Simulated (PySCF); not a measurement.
**Geometry relaxation, with input and output: C3H9BClInO**

The run: geometry relaxation of C3H9BClInO. Method and program: PBE0-D3(BJ)/def2-SVP geometry optimisation, gas phase (PySCF 2.14.0).

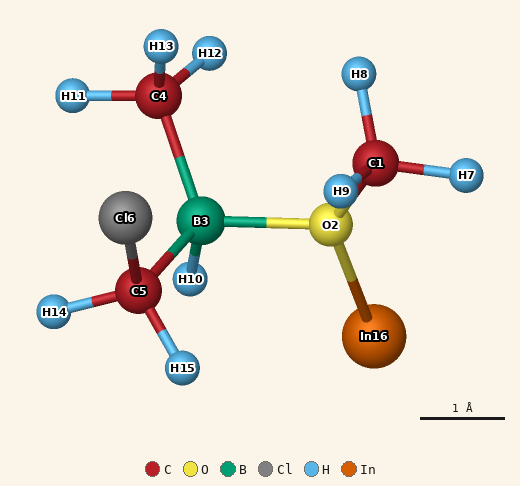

Fig. 1: The structure as given in the input (ball-and-stick view, seen at a tilt; atoms are numbered from 1 in the order of the input). Sticks mark near contacts. Bond lengths as drawn: B–C 1.61 to 1.62 Å, B–H 1.30 Å, B–O 1.58 Å, C–Cl 1.80 Å, C–H 1.09 to 1.10 Å, C–O 1.42 Å and In–O 2.33 Å.

### Results in brief

| quantity | value |
| --- | --- |
| outcome | converged |
| total energy | −869.502520 hartree |
| dipole moment | 4.87 D |
| point group | C1 |
| hardware | 1 CPU thread, shared host |
| wall time | 2.7 min |
| peak memory | 0.68 GiB |

### Input file
```
{"job": {"xc": "PBE0", "basis": "def2-SVP", "d3": "d3bj", "grid": 2, "kind": "geom"}, "charge": 0, "multiplicity": 1, "parts": [{"atoms": "0-14", "charge": -1, "multiplicity": 1}, {"atoms": "15-15", "charge": 1, "multiplicity": 1}]}
C      1.825116    -0.642524    -0.089659
O      0.909227    -0.166758    -1.058632
B     -0.471487     0.403812    -0.556788
C     -0.261902     1.643915     0.441290
C     -1.408892    -0.801395    -0.023708
Cl    -1.002399    -1.386054     1.631612
H      2.722350    -1.013312    -0.598869
H      2.123384     0.157703     0.600393
H      1.391220    -1.462422     0.495110
H     -1.007970     0.804800    -1.666803
H     -1.208966     2.158231     0.615436
H      0.441642     2.370473     0.026324
H      0.120284     1.323409     1.411673
H     -2.454787    -0.489051     0.017047
H     -1.345050    -1.674064    -0.680197
In     0.586774     0.234043    -3.331752
```

The first line tells a small driver script what to run in PySCF; the rest is the geometry in Å.

Command:
```bash
OMP_NUM_THREADS=1 python <driver script> task.json out
```

### Output
```
step   0  E = -869.49677916  max force = 0.021753
step   1  E = -869.50186866  max force = 0.003878
step   2  E = -869.50199455  max force = 0.004600
step   3  E = -869.50226446  max force = 0.001681
step   4  E = -869.50233368  max force = 0.001061
step   5  E = -869.50241989  max force = 0.001349
step   6  E = -869.50246438  max force = 0.000972
step   7  E = -869.50249032  max force = 0.000777
step   8  E = -869.50250763  max force = 0.000412
step   9  E = -869.50251971  max force = 0.000423
optimisation converged
```

### Trajectory as extended XYZ (Å, eV, eV/Å), 10 frames, from step=0 to step=9
```
16
Properties=species:S:1:pos:R:3:forces:R:3 step=0 energy=-23660.21250
C     1.8251   -0.6425   -0.0897   -0.1683   0.0918  -0.5635
O     0.9092   -0.1668   -1.0586   -0.4871   0.2311  -0.1546
B    -0.4715    0.4038   -0.5568    0.7811  -0.2983   0.0430
C    -0.2619    1.6439    0.4413   -0.0563  -0.2403  -0.5206
C    -1.4089   -0.8014   -0.0237    0.1105   0.2553  -0.2642
Cl   -1.0024   -1.3861    1.6316    0.0120  -0.0433   0.1469
H     2.7224   -1.0133   -0.5989    0.1804  -0.0390  -0.0989
H     2.1234    0.1577    0.6004    0.0012   0.1238   0.0921
H     1.3912   -1.4624    0.4951   -0.0981  -0.0572   0.0802
H    -1.0080    0.8048   -1.6668    0.1657  -0.1210  -0.1779
H    -1.2090    2.1582    0.6154   -0.2898   0.1982   0.1111
H     0.4416    2.3705    0.0263    0.1991   0.2962  -0.0894
H     0.1203    1.3234    1.4117    0.0784  -0.1319   0.3402
H    -2.4548   -0.4890    0.0170   -0.2789   0.0453   0.0367
H    -1.3451   -1.6741   -0.6802   -0.0481  -0.2575  -0.0996
In    0.5868    0.2340   -3.3317   -0.1019  -0.0531   1.1186
16
Properties=species:S:1:pos:R:3:forces:R:3 step=1 energy=-23660.35099
C     1.8411   -0.6921   -0.1619    0.0198   0.0915   0.0077
O     0.9105   -0.1063   -1.0370   -0.0991  -0.1093  -0.1144
B    -0.4477    0.3857   -0.5292    0.1693   0.0490   0.1089
C    -0.2893    1.6242    0.4792   -0.0544   0.0662  -0.1370
C    -1.4066   -0.8250   -0.0551   -0.0558   0.0572  -0.1178
Cl   -1.0179   -1.4246    1.6094    0.0209  -0.0214   0.0130
H     2.7470   -0.9719   -0.7219   -0.0041   0.0104  -0.0357
H     2.1267    0.0167    0.6349   -0.0078  -0.0326  -0.0140
H     1.4209   -1.5904    0.3170   -0.0104   0.0199  -0.0102
H    -0.9813    0.8163   -1.6474    0.0483  -0.0730   0.0257
H    -1.2537    2.1301    0.6511    0.0046  -0.0129   0.0285
H     0.4106    2.3816    0.0844   -0.0023   0.0244   0.0465
H     0.0829    1.3012    1.4648   -0.0056  -0.0069   0.0092
H    -2.4595   -0.5088   -0.0168    0.0026   0.0061   0.0071
H    -1.3489   -1.7064   -0.7113   -0.0041  -0.0205  -0.0169
In    0.6238    0.6304   -3.1279   -0.0221  -0.0480   0.1994
16
Properties=species:S:1:pos:R:3:forces:R:3 step=2 energy=-23660.35442
C     1.8731   -0.6970   -0.1692   -0.0287   0.0584   0.0382
O     0.9116   -0.1203   -1.0136   -0.0427  -0.0915  -0.0086
B    -0.4408    0.3848   -0.5152    0.1442  -0.0042   0.2365
C    -0.3012    1.6350    0.4827   -0.0255   0.0083  -0.1090
C    -1.4195   -0.8171   -0.0642   -0.0484   0.0229  -0.0698
Cl   -1.0609   -1.4328    1.6022    0.0461   0.0035  -0.0213
H     2.7587   -0.9712   -0.7641   -0.0090   0.0007   0.0025
H     2.1825    0.0118    0.6172   -0.0040   0.0065   0.0016
H     1.4727   -1.5967    0.3228   -0.0121  -0.0092   0.0048
H    -0.9526    0.8017   -1.6446   -0.1125   0.0002   0.0736
H    -1.2698    2.1385    0.6363   -0.0058  -0.0150   0.0112
H     0.4047    2.3948    0.1036   -0.0037   0.0034   0.0234
H     0.0504    1.3175    1.4779    0.0056  -0.0137   0.0059
H    -2.4696   -0.4905   -0.0416   -0.0032   0.0013   0.0169
H    -1.3592   -1.6962   -0.7245   -0.0040   0.0092  -0.0075
In    0.5787    0.5985   -3.0736    0.1036   0.0191  -0.1985
16
Properties=species:S:1:pos:R:3:forces:R:3 step=3 energy=-23660.36176
C     1.8552   -0.6886   -0.1620    0.0770  -0.0125  -0.0006
O     0.9077   -0.1249   -1.0289   -0.0864  -0.0263   0.0480
B    -0.4365    0.3864   -0.5154    0.0304   0.0467   0.0183
C    -0.2918    1.6341    0.4829    0.0073  -0.0187  -0.0258
C    -1.4140   -0.8158   -0.0684   -0.0270  -0.0063  -0.0362
Cl   -1.0232   -1.4579    1.5809   -0.0018  -0.0150   0.0264
H     2.7474   -0.9733   -0.7418    0.0089  -0.0052   0.0193
H     2.1548    0.0313    0.6176    0.0010   0.0136   0.0015
H     1.4446   -1.5795    0.3376    0.0080  -0.0026   0.0010
H    -0.9693    0.8050   -1.6319    0.0030   0.0037  -0.0520
H    -1.2617    2.1306    0.6501   -0.0066  -0.0169  -0.0024
H     0.4071    2.4014    0.1063   -0.0039  -0.0058   0.0033
H     0.0692    1.3113    1.4734    0.0047   0.0028   0.0158
H    -2.4628   -0.4866   -0.0237    0.0028  -0.0008   0.0296
H    -1.3662   -1.6855   -0.7423   -0.0075   0.0215  -0.0062
In    0.5982    0.5727   -3.1021   -0.0100   0.0217  -0.0400
16
Properties=species:S:1:pos:R:3:forces:R:3 step=4 energy=-23660.36365
C     1.8635   -0.6832   -0.1602    0.0224   0.0317   0.0087
O     0.9064   -0.1312   -1.0266   -0.0471  -0.0546   0.0067
B    -0.4365    0.3846   -0.5146    0.0355   0.0118   0.0045
C    -0.2894    1.6292    0.4845    0.0010  -0.0014   0.0075
C    -1.4230   -0.8123   -0.0708   -0.0098   0.0010  -0.0208
Cl   -1.0320   -1.4691    1.5738    0.0079  -0.0073   0.0039
H     2.7564   -0.9666   -0.7395   -0.0034   0.0020  -0.0016
H     2.1608    0.0459    0.6120    0.0029   0.0033  -0.0003
H     1.4622   -1.5730    0.3489   -0.0030  -0.0011  -0.0031
H    -0.9672    0.8051   -1.6337    0.0104   0.0021  -0.0384
H    -1.2599    2.1249    0.6501   -0.0041  -0.0045   0.0010
H     0.4112    2.3962    0.1115   -0.0031  -0.0001  -0.0010
H     0.0685    1.3046    1.4760   -0.0002   0.0017   0.0010
H    -2.4688   -0.4753   -0.0180    0.0035   0.0036   0.0190
H    -1.3848   -1.6771   -0.7512   -0.0082   0.0062  -0.0053
In    0.5913    0.5579   -3.1100   -0.0047   0.0056   0.0183
16
Properties=species:S:1:pos:R:3:forces:R:3 step=5 energy=-23660.36599
C     1.8738   -0.6690   -0.1537   -0.0126   0.0483   0.0132
O     0.9008   -0.1484   -1.0238    0.0115  -0.0694  -0.0079
B    -0.4344    0.3808   -0.5139   -0.0045  -0.0149  -0.0331
C    -0.2825    1.6200    0.4880   -0.0108   0.0119   0.0505
C    -1.4384   -0.8048   -0.0787    0.0133  -0.0049   0.0110
Cl   -1.0325   -1.5013    1.5476    0.0050   0.0041  -0.0169
H     2.7665   -0.9514   -0.7335   -0.0061   0.0028  -0.0135
H     2.1662    0.0815    0.6001    0.0022  -0.0074  -0.0053
H     1.4891   -1.5537    0.3767   -0.0038   0.0045  -0.0057
H    -0.9604    0.8054   -1.6385    0.0108   0.0074   0.0003
H    -1.2537    2.1147    0.6523    0.0028   0.0118  -0.0001
H     0.4217    2.3874    0.1237   -0.0012   0.0054  -0.0102
H     0.0690    1.2898    1.4807   -0.0036  -0.0002  -0.0161
H    -2.4768   -0.4503   -0.0004    0.0017   0.0053   0.0071
H    -1.4257   -1.6561   -0.7763   -0.0121  -0.0074  -0.0028
In    0.5760    0.5157   -3.1179    0.0072   0.0026   0.0295
16
Properties=species:S:1:pos:R:3:forces:R:3 step=6 energy=-23660.36720
C     1.8815   -0.6569   -0.1485   -0.0109   0.0370  -0.0012
O     0.8963   -0.1653   -1.0219    0.0077  -0.0500  -0.0035
B    -0.4338    0.3760   -0.5147   -0.0372  -0.0085  -0.0410
C    -0.2777    1.6126    0.4905   -0.0124   0.0047   0.0385
C    -1.4515   -0.7999   -0.0843    0.0266  -0.0097   0.0212
Cl   -1.0294   -1.5286    1.5242    0.0045   0.0072  -0.0169
H     2.7739   -0.9358   -0.7303   -0.0014  -0.0021  -0.0064
H     2.1680    0.1102    0.5904    0.0017  -0.0052  -0.0034
H     1.5118   -1.5382    0.3975   -0.0024   0.0018  -0.0007
H    -0.9552    0.8065   -1.6418    0.0155   0.0038   0.0220
H    -1.2476    2.1101    0.6540    0.0061   0.0117  -0.0042
H     0.4301    2.3788    0.1307    0.0011   0.0038  -0.0094
H     0.0693    1.2777    1.4830    0.0002  -0.0012  -0.0109
H    -2.4822   -0.4299    0.0186    0.0000   0.0060  -0.0030
H    -1.4643   -1.6405   -0.7948   -0.0103  -0.0059  -0.0001
In    0.5696    0.4836   -3.1206    0.0112   0.0067   0.0190
16
Properties=species:S:1:pos:R:3:forces:R:3 step=7 energy=-23660.36791
C     1.8842   -0.6489   -0.1453    0.0012   0.0190  -0.0080
O     0.8917   -0.1782   -1.0214    0.0024  -0.0332  -0.0022
B    -0.4357    0.3715   -0.5167   -0.0400   0.0053  -0.0266
C    -0.2746    1.6070    0.4905   -0.0069  -0.0008   0.0119
C    -1.4598   -0.7984   -0.0862    0.0190  -0.0099   0.0168
Cl   -1.0205   -1.5462    1.5084   -0.0006   0.0049  -0.0080
H     2.7782   -0.9233   -0.7271   -0.0005  -0.0032  -0.0018
H     2.1639    0.1285    0.5851    0.0019  -0.0016  -0.0010
H     1.5256   -1.5292    0.4095    0.0001   0.0018   0.0022
H    -0.9525    0.8074   -1.6438    0.0100  -0.0018   0.0238
H    -1.2418    2.1099    0.6534    0.0041   0.0064  -0.0039
H     0.4366    2.3702    0.1308    0.0027   0.0008  -0.0029
H     0.0705    1.2692    1.4824    0.0015   0.0005  -0.0024
H    -2.4845   -0.4175    0.0359   -0.0021   0.0022  -0.0044
H    -1.4932   -1.6324   -0.8039   -0.0043  -0.0007   0.0010
In    0.5707    0.4710   -3.1196    0.0115   0.0104   0.0055
16
Properties=species:S:1:pos:R:3:forces:R:3 step=8 energy=-23660.36838
C     1.8854   -0.6450   -0.1447    0.0122   0.0053  -0.0103
O     0.8877   -0.1876   -1.0215   -0.0156  -0.0173  -0.0025
B    -0.4392    0.3671   -0.5184   -0.0212   0.0130  -0.0014
C    -0.2734    1.6033    0.4888    0.0024  -0.0054  -0.0123
C    -1.4654   -0.7992   -0.0848    0.0053  -0.0031   0.0062
Cl   -1.0131   -1.5554    1.5016   -0.0020   0.0008   0.0021
H     2.7806   -0.9139   -0.7272    0.0012  -0.0042   0.0029
H     2.1595    0.1376    0.5820    0.0017   0.0022   0.0002
H     1.5355   -1.5263    0.4138    0.0003   0.0012   0.0041
H    -0.9524    0.8066   -1.6439    0.0015  -0.0063   0.0097
H    -1.2375    2.1124    0.6505    0.0004  -0.0005  -0.0021
H     0.4411    2.3626    0.1267    0.0033  -0.0015   0.0036
H     0.0712    1.2653    1.4805    0.0007   0.0019   0.0050
H    -2.4862   -0.4118    0.0498   -0.0014  -0.0012  -0.0037
H    -1.5128   -1.6302   -0.8051    0.0031   0.0027   0.0005
In    0.5777    0.4750   -3.1158    0.0082   0.0124  -0.0020
16
Properties=species:S:1:pos:R:3:forces:R:3 step=9 energy=-23660.36871
C     1.8850   -0.6442   -0.1464    0.0154  -0.0003  -0.0046
O     0.8840   -0.1937   -1.0226   -0.0218  -0.0109  -0.0044
B    -0.4430    0.3636   -0.5195    0.0052   0.0122   0.0177
C    -0.2730    1.6013    0.4860    0.0087  -0.0052  -0.0215
C    -1.4682   -0.8014   -0.0810   -0.0085   0.0033  -0.0036
Cl   -1.0073   -1.5575    1.5023   -0.0025  -0.0021   0.0082
H     2.7815   -0.9084   -0.7293    0.0000  -0.0034   0.0028
H     2.1553    0.1402    0.5799    0.0020   0.0035   0.0000
H     1.5408   -1.5272    0.4129    0.0000   0.0016   0.0038
H    -0.9547    0.8034   -1.6433   -0.0084  -0.0062  -0.0062
H    -1.2345    2.1155    0.6463   -0.0025  -0.0040   0.0001
H     0.4444    2.3567    0.1211    0.0024  -0.0020   0.0066
H     0.0714    1.2649    1.4783   -0.0015   0.0018   0.0069
H    -2.4874   -0.4117    0.0593   -0.0005  -0.0038  -0.0014
H    -1.5221   -1.6322   -0.8011    0.0079   0.0032   0.0002
In    0.5865    0.4914   -3.1105    0.0040   0.0125  -0.0046
```

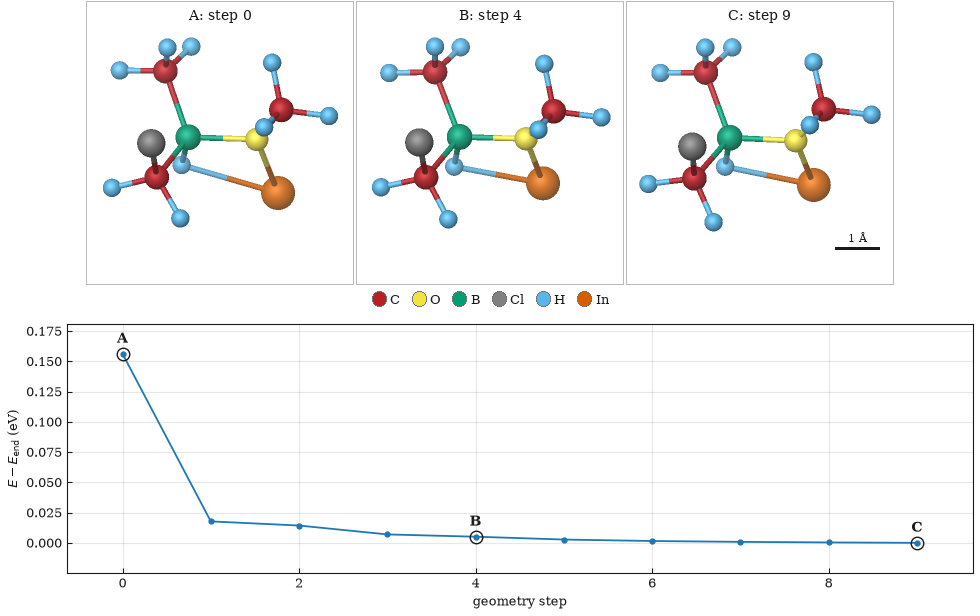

Fig. 2: Frames of the relaxation (ball-and-stick view, seen at a tilt) above the curves, on which the letters mark them (steps are counted from 0).

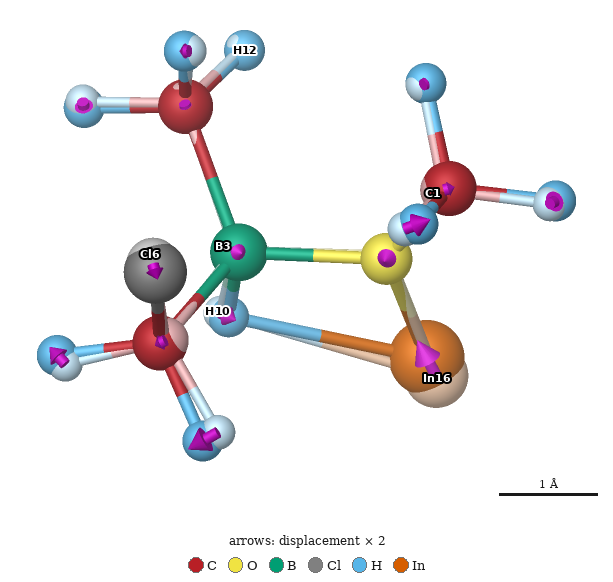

Fig. 3: Start (faint) and end (solid) with the displacements as pink arrows, magnified 2 times (ball-and-stick view, seen at a tilt). The two geometries are laid on each other by the best rigid fit. The largest move after the best rigid fit is that of In16, 0.22 Å. By element the largest moves are In 0.22 Å, H 0.18 Å, O 0.10 Å, Cl 0.08 Å, B 0.07 Å, C 0.06 Å. Among the contacts that change: H10–In16 2.375 → 2.151 Å, O2–In16 2.331 → 2.217 Å, O2–B3 1.576 → 1.525 Å, B3–H10 1.296 → 1.311 Å. Among the angles that change: C1–O2–B3 118.1° → 122.1°, O2–In16–H10 56.7° → 59.9°, C1–O2–In16 144.6° → 141.5°. After 9 geometry steps the energy has fallen by 0.156 eV. The largest force component goes from 1.1 to 0.022 eV/Å. (Atoms are counted from 1 in the order of the input.)

Hardware: one thread of Intel Xeon 6975P-C. The machine was shared with other jobs.
